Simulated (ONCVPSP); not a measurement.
**Pseudopotential generation, with input and output: As**

System: arsenic (As, Z = 33), core [Ar], reference valence 3d10 4s1 4p4, valence charge 15.
Method: ONCV potential, LDA (Perdew-Zunger), scalar-relativistic, made with ONCVPSP 4.0.1.

Summary:

- outcome: generated
- cutoffs needed: 84 Ha and 92 Ha (the cutoffs at which the residual kinetic energy of the hardest occupied pseudo-wave falls to 1 and 0.1 mHa per electron)
- ghost test: no bound ghost flagged; GHOST(+) flagged for s at 119.3 eV (flags above 300 eV left out)
- largest excitation error: -299 meV (all-electron minus pseudo) for 3d9 4s2 4p4, out of 4 test configurations
- range over which the phases arctan(r R′/R) at the test radius agree within 0.05 rad (a looser test near the poles than one of phase shifts): s: up to about 4.0 Ha; p: up to about 3.4 Ha; d: over the whole range computed; f: not judged, local potential alone
- hardware: 1 CPU thread, shared host
- wall time: 2.7 s

Input file:
```
# ATOM AND REFERENCE CONFIGURATION
# atsym  z   nc   nv     iexc    psfile
  As 33.00    5    3        3      upf
#
#   n    l    f
    1    0    2.00
    2    0    2.00
    2    1    6.00
    3    0    2.00
    3    1    6.00
    3    2   10.00
    4    0    1.00
    4    1    4.00
#
# PSEUDOPOTENTIAL AND OPTIMIZATION
# lmax
    2
#
#   l,   rc,      ep,       ncon, nbas, qcut
    0    1.35    0.00    3    7    4.90
    1    2.05    0.00    4    8    4.60
    2    1.05    0.00    3    8   14.10
#
# LOCAL POTENTIAL
# lloc, lpopt,  rc(5),   dvloc0
    4    2    0.95    4.00
#
# VANDERBILT-KLEINMAN-BYLANDER PROJECTORs
# l, nproj, debl
    0    2    2.10
    1    3    0.50
    2    2    3.70
#
# MODEL CORE CHARGE
# icmod, fcfact, rcfact
    0    0.00    0.00
#
# LOG DERIVATIVE ANALYSIS
# epsh1, epsh2, depsh
   -3.00    5.00    0.02
#
# OUTPUT GRID
# rlmax, drl
    6.00    0.01
#
# TEST CONFIGURATIONS
# ncnf
    4
# nvcnf
#   n    l    f
    3
    3    2   10.00
    4    0    2.00
    4    1    3.00
#
    3
    3    2   10.00
    4    0    2.00
    4    1    2.00
#
    3
    3    2   10.00
    4    0    2.00
    4    1    1.00
#
    3
    3    2    9.00
    4    0    2.00
    4    1    4.00
#
```

Command:
```bash
oncvpsp.x < As.dat > As.out
```

Log (extracts):
```
ONCVPSP  (Optimized Norm-Conservinng Vanderbilt PSeudopotential)
scalar-relativistic version 4.0.1

#   n    l    f        energy (Ha)
    1    0    2.00    -4.2998514E+02
    2    0    2.00    -5.4609156E+01
    2    1    6.00    -4.7944002E+01
    3    0    2.00    -7.0255431E+00
    3    1    6.00    -4.9641900E+00
    3    2   10.00    -1.5627217E+00
    4    0    1.00    -5.7282158E-01
    4    1    4.00    -2.1976465E-01

Reference configufation results
  iterations    22
  all-electron total energy (Ha)   -2.25740241D+03

Begin loop to  construct optimized pseudo wave functions
and semi-local pseudopoentials for all angular momenta

   Wellstate for l =  0  n =  5
     eigenvalue =   1.5272
     asymptotic potential =   2.0272
     half-point radius =  2.5399

Calculating optimized projector #   1

 for l=   0

    Fraction of norm inside rc  0.210883
    Optimizing pswf for qcut=   4.91 a_B^-1,  ecut=  12.06 Ha
    Residual kinetic energy error=  2.12D-04 Ha

    Energy error per electron        Cutoff
         Ha          eV             Ha
         0.01000     0.27211        7.30
         0.00100     0.02721       10.17
         0.00010     0.00272       19.24
         0.00001     0.00027       98.95

Calculating optimized projector #   2

 for l=   0

    Fraction of norm inside rc  0.142465
    Optimizing pswf for qcut=   4.91 a_B^-1,  ecut=  12.06 Ha
    Residual kinetic energy error=  4.66D-03 Ha

    Energy error per electron        Cutoff
         Ha          eV             Ha
         0.01000     0.27211        9.25
         0.00100     0.02721       67.49
         0.00010     0.00272      128.73

   Wellstate for l =  1  n =  5
     eigenvalue =   0.2802
     asymptotic potential =   0.7802
     half-point radius =  6.5308

   Wellstate for l =  1  n =  6
     eigenvalue =   0.7802
     asymptotic potential =   1.2802
     half-point radius =  6.7774

Calculating optimized projector #   1

 for l=   1

    Fraction of norm inside rc  0.394206
    Optimizing pswf for qcut=   4.59 a_B^-1,  ecut=  10.55 Ha
    Residual kinetic energy error=  8.46D-05 Ha

    Energy error per electron        Cutoff
         Ha          eV             Ha
         0.01000     0.27211        2.47
         0.00100     0.02721        6.87
         0.00010     0.00272       10.52
         0.00001     0.00027       40.98

Calculating optimized projector #   2

 for l=   1

    Fraction of norm inside rc  0.147557
    Optimizing pswf for qcut=   4.59 a_B^-1,  ecut=  10.55 Ha
    Residual kinetic energy error=  6.39D-05 Ha

    Energy error per electron        Cutoff
         Ha          eV             Ha
         0.01000     0.27211        2.43
         0.00100     0.02721        6.43
         0.00010     0.00272       10.00
         0.00001     0.00027       19.42

Calculating optimized projector #   3

 for l=   1

    Fraction of norm inside rc  0.104156
    Optimizing pswf for qcut=   4.59 a_B^-1,  ecut=  10.55 Ha
    Residual kinetic energy error=  1.10D-04 Ha

    Energy error per electron        Cutoff
         Ha          eV             Ha
         0.01000     0.27211        2.75
         0.00100     0.02721        7.16
         0.00010     0.00272       10.91
         0.00001     0.00027       26.01

   Wellstate for l =  2  n =  5
     eigenvalue =   2.1373
     asymptotic potential =   2.6373
     half-point radius =  3.0659

Calculating optimized projector #   1

 for l=   2

    Fraction of norm inside rc  0.869299
    Optimizing pswf for qcut=  14.10 a_B^-1,  ecut=  99.41 Ha
    Residual kinetic energy error=  1.77D-05 Ha

    Energy error per electron        Cutoff
         Ha          eV             Ha
         0.01000     0.27211       73.22
         0.00100     0.02721       84.01
         0.00010     0.00272       92.27
         0.00001     0.00027      140.97

Calculating optimized projector #   2

 for l=   2

    Fraction of norm inside rc  0.048891
    Optimizing pswf for qcut=  14.10 a_B^-1,  ecut=  99.41 Ha
    Residual kinetic energy error=  1.92D-05 Ha

    Energy error per electron        Cutoff
         Ha          eV             Ha
         0.01000     0.27211       67.00
         0.00100     0.02721       81.30
         0.00010     0.00272       91.93
         0.00001     0.00027      117.49

Construct Vanderbilt / Kleinmman-Bylander projectors

B matrix Hermiticity error, ll=   0
   1   2    1.7156E-04

  Orthonormal projector coefficients  1.1338E+01  2.8759E+00

B matrix Hermiticity error, ll=   1
   1   2    1.9876E-05
   1   3   -3.9154E-05
   2   3    1.4244E-05

  Orthonormal projector coefficients  4.3804E+01  3.9946E+00  4.9401E-01

B matrix Hermiticity error, ll=   2
   1   2   -5.1817E-04

  Orthonormal projector coefficients -2.4986E+01 -7.6694E+00

Pseudoatom total energy -106.640441

Diagnostic tests using Vanderbilt-Kleinman-Bylander pseudopotentials
  1 or more projectors used as specified by nproj input data

   l    rcore       rmatch      e in        delta e   norm test  slope test

   0   1.3558365   1.3970026  -0.5728216  -0.0000534   0.9999508   1.0002569
   0   1.3558365   1.3970026   1.5271784   0.0006209   1.0001134   1.0001134

   1   2.0609429   2.1235176  -0.2197646  -0.0000007   1.0000278   1.0000438
   1   2.0609429   2.1235176   0.2802353   0.0000009   1.0000951   1.0000951
   1   2.0609429   2.1235176   0.7802353   0.0000006   1.0001341   1.0001341

   2   1.0546106   1.0866308  -1.5627217  -0.0000768   1.0002081   1.0002159
   2   1.0546106   1.0866308   2.1372783  -0.0000583   1.0004096   1.0004096

 Testing for bound ghosts
   n   l    E NL Schr. Eq   E Basis Diag.   E Cutoff

   1   0       -0.572875       -0.551822    101.01

   2   1       -0.219765       -0.214929     92.71

   3   2       -1.562799       -1.562146    310.40

 Testing for highly-localized positive-energy ghosts
       l    <radius>/rc     E Basis Diag.   E Cutoff

       0        0.523100        4.384905    101.01  WARNING - GHOST(+)

       1        0.631682       93.428672     92.71  WARNING - GHOST(+)

Test configuration 0

   n   l     f        eae           eps        diff
   1   0  2.0000 -429.98514100
   2   0  2.0000  -54.60915571
   2   1  6.0000  -47.94400189
   3   0  2.0000   -7.02554311
   3   1  6.0000   -4.96419002
   3   2 10.0000   -1.56272170   -1.56279854   -7.68D-05
   4   0  1.0000   -0.57282158   -0.57287496   -5.34D-05
   4   1  4.0000   -0.21976465   -0.21976532   -6.76D-07

    Total energies and differences
      AE_ref= -2.25740241D+03  AE_tst= -2.25740241D+03  dif=  0.00D+00
      PS_ref= -1.06640441D+02  PS_tst= -1.06640441D+02  dif=  2.31D-11
      PSP excitation error= -2.31D-11

Test configuration 1

   n   l     f        eae           eps        diff
   1   0  2.0000 -429.92288395
   2   0  2.0000  -54.54863670
   2   1  6.0000  -47.88367816
   3   0  2.0000   -6.96390735
   3   1  6.0000   -4.90283876
   3   2 10.0000   -1.50280753   -1.50405445   -1.25D-03
   4   0  2.0000   -0.54031407   -0.54058160   -2.68D-04
   4   1  3.0000   -0.19651618   -0.19654722   -3.10D-05

    Total energies and differences
      AE_ref= -2.25740241D+03  AE_tst= -2.25775089D+03  dif= -3.48D-01
      PS_ref= -1.06640441D+02  PS_tst= -1.06989090D+02  dif= -3.49D-01
      PSP excitation error=  1.68D-04

Test configuration 2

   n   l     f        eae           eps        diff
   1   0  2.0000 -430.28737773
   2   0  2.0000  -54.91002428
   2   1  6.0000  -48.24549351
   3   0  2.0000   -7.32431191
   3   1  6.0000   -5.26317712
   3   2 10.0000   -1.86229977   -1.86218781    1.12D-04
   4   0  2.0000   -0.86755104   -0.86782871   -2.78D-04
   4   1  2.0000   -0.49775761   -0.49784144   -8.38D-05

    Total energies and differences
      AE_ref= -2.25740241D+03  AE_tst= -2.25740819D+03  dif= -5.78D-03
      PS_ref= -1.06640441D+02  PS_tst= -1.06646283D+02  dif= -5.84D-03
      PSP excitation error=  6.19D-05

Test configuration 3

   n   l     f        eae           eps        diff
   1   0  2.0000 -430.72348957
   2   0  2.0000  -55.33967928
   2   1  6.0000  -48.67600234
   3   0  2.0000   -7.75157897
   3   1  6.0000   -5.69025512
   3   2 10.0000   -2.28762097   -2.28492728    2.69D-03
   4   0  2.0000   -1.24128072   -1.24148075   -2.00D-04
   4   1  1.0000   -0.84367331   -0.84380104   -1.28D-04

    Total energies and differences
      AE_ref= -2.25740241D+03  AE_tst= -2.25674073D+03  dif=  6.62D-01
      PS_ref= -1.06640441D+02  PS_tst= -1.05978620D+02  dif=  6.62D-01
      PSP excitation error= -1.45D-04

Test configuration 4

   n   l     f        eae           eps        diff
   1   0  2.0000 -430.39577312
   2   0  2.0000  -55.07172566
   2   1  6.0000  -48.40228708
   3   0  2.0000   -7.38208492
   3   1  6.0000   -5.31262954
   3   2  9.0000   -1.89590232   -1.91557156   -1.97D-02
   4   0  2.0000   -0.62251970   -0.62047863    2.04D-03
   4   1  4.0000   -0.24278266   -0.24175769    1.02D-03

    Total energies and differences
      AE_ref= -2.25740241D+03  AE_tst= -2.25627331D+03  dif=  1.13D+00
      PS_ref= -1.06640441D+02  PS_tst= -1.05500330D+02  dif=  1.14D+00
      PSP excitation error= -1.10D-02
```

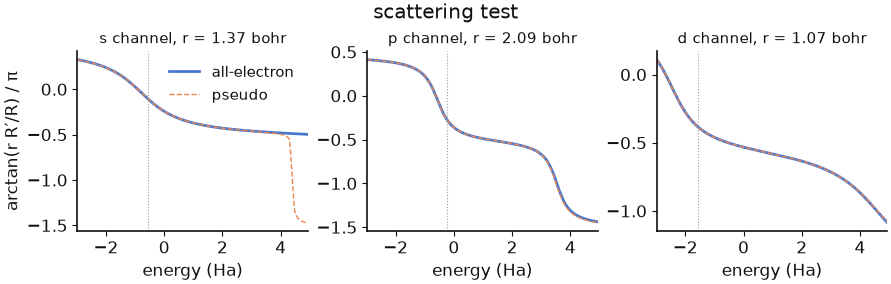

*Unwrapped phase arctan(r R′/R) in units of π against energy, all-electron (solid) and pseudo (dashed); the pseudo phase is matched to the all-electron one at the reference energy. Here R(r) is the radial function. A near-vertical step is a level narrower than the spacing of the points behind the curves. The dotted line marks the reference energy of the channel. Not drawn: f: not judged.*

- Range over which the phases agree within 0.05 rad: s: up to about 4.0 Ha; p: up to about 3.4 Ha; d: over the whole range drawn.
- Ghost states: Going away from the reference energies, the phases part by more than π/2 in: s at about 4.4 Ha (above its reference energy, pseudo phase lower, at the flagged ghost). Such a step is either a state that only one of the two atoms has or an ordinary level shifted in energy. The separate test gives: no bound ghost flagged; GHOST(+) flagged for s at 119.3 eV (flags above 300 eV left out).

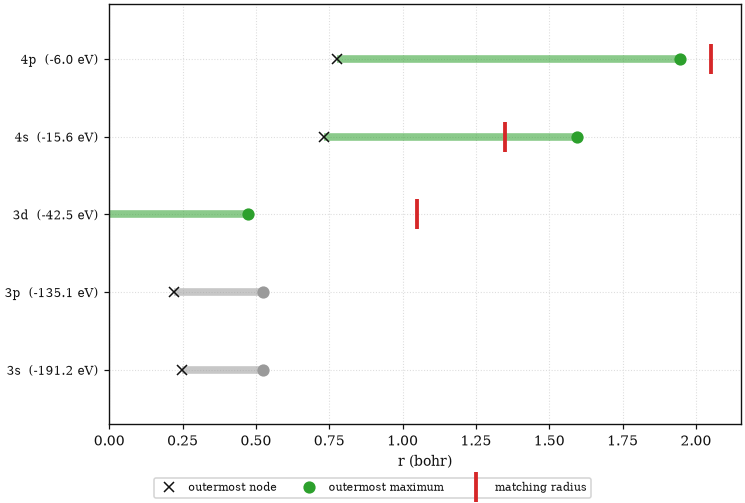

*Outer shells of the all-electron reference atom: each bar runs from the outermost node (or the nucleus) to the outermost maximum of u(r); the tick is the radius chosen for the pseudo-wave. Shells without a tick have no pseudo-wave of their own. Levels, nodes and maxima are from ld1.x, scalar-relativistic.*

- Radii against the shells: 3d: 1.05 bohr, outside the maximum; 4s: 1.35 bohr, between node and maximum; 4p: 2.05 bohr, outside the maximum.

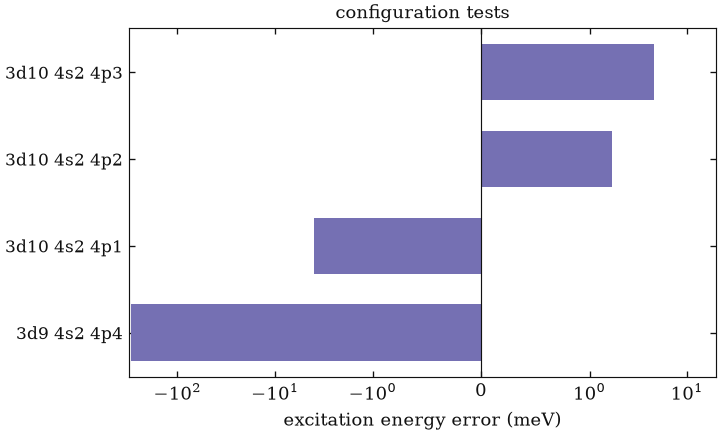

*Errors, all-electron minus pseudo, of the energies of valence configurations relative to the unpolarised reference 3d10 4s1 4p4.*

- Worst configuration: 3d9 4s2 4p4 (neutral): the error is -299 meV on an all-electron energy of +30.72 eV relative to the reference, or 0.97 %.
- Configurations within 10 meV and within 50 meV: 3 and 3 of 4.
- Errors in meV: 3d10 4s2 4p3: +4.6; 3d10 4s2 4p2: +1.7; 3d10 4s2 4p1: -3.9; 3d9 4s2 4p4: -299.

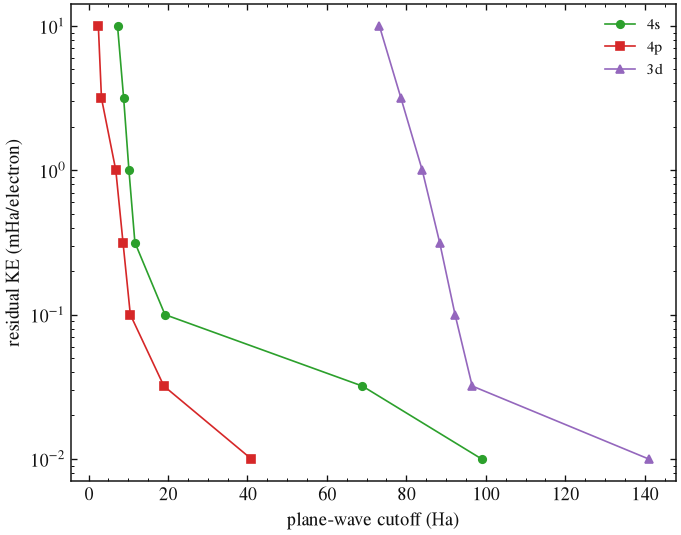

*Residual kinetic energy of the pseudo-waves (the first of each channel, and further valence shells) beyond the plane-wave cutoff, as the generator prints it.*

- Hardest wave at 1 mHa per electron: 3d, with rc = 1.05 bohr and qcut = 14.1 1/bohr. The optimisation minimises, but can't always remove, the kinetic energy above qcut²/2 = 99.4 Ha, and a larger rc would as a rule soften the wave at some cost in transferability.
- Cutoffs for 1 mHa per electron: 3d: 84 Ha; 4s: 10 Ha; 4p: 6.9 Ha.
- Cutoffs for the occupied states: 84 Ha for 1 mHa and 92 Ha for 0.1 mHa per electron. The first is set by 3d.
